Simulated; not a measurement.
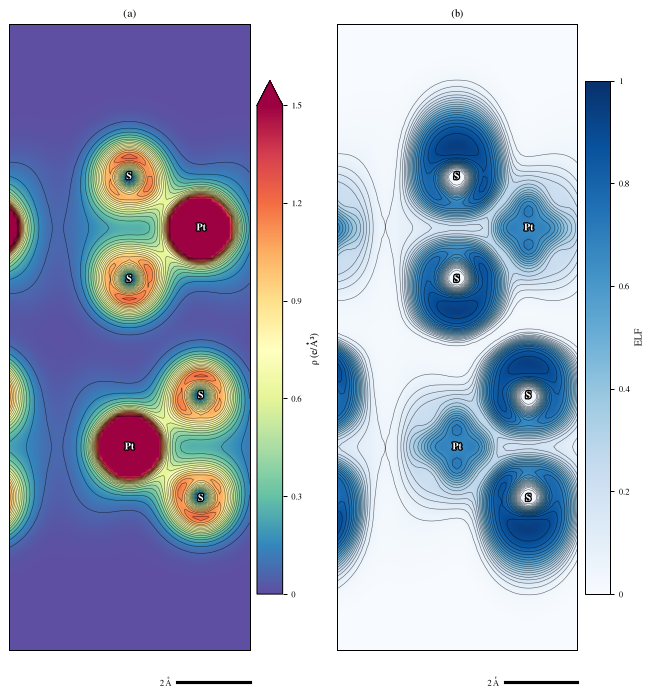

PtS₂ (slab). (a) valence pseudo-density; (b) ELF on the (110) plane of the calculation cell, a cut from vacuum to vacuum.

Not relaxed (largest force 0.5 eV/Å).

All numbers below come from an electronic-structure code, DFT PBE+D3(BJ), scalar-relativistic, plane waves, PAW.

Core electrons are frozen (PAW), and the valence fields are smoothed inside the atomic spheres.

Q: Read the bonding off the picture.

A:
- Atoms in the plane: Pt and S.
- Pt–S (2.43 Å): the density is about 0.61 e/Å³ at the midpoint; the ELF peaks at about 0.85 in the valence shell of S, 0.8 Å from its nucleus, and is about 0.40 at the midpoint.
- The density dies away to nearly zero in the vacuum.
- The features right at Pt lie inside the PAW spheres, where the map follows smoothed inner orbitals and isn't to be read closely.

Time and hardware: the PBE+D3(BJ) single point behind this (6 atoms in its input) took 18 s of wall time on one thread of Arm Neoverse V1, with a peak memory of 0.44 GiB. The host was shared, and the program was a development build.
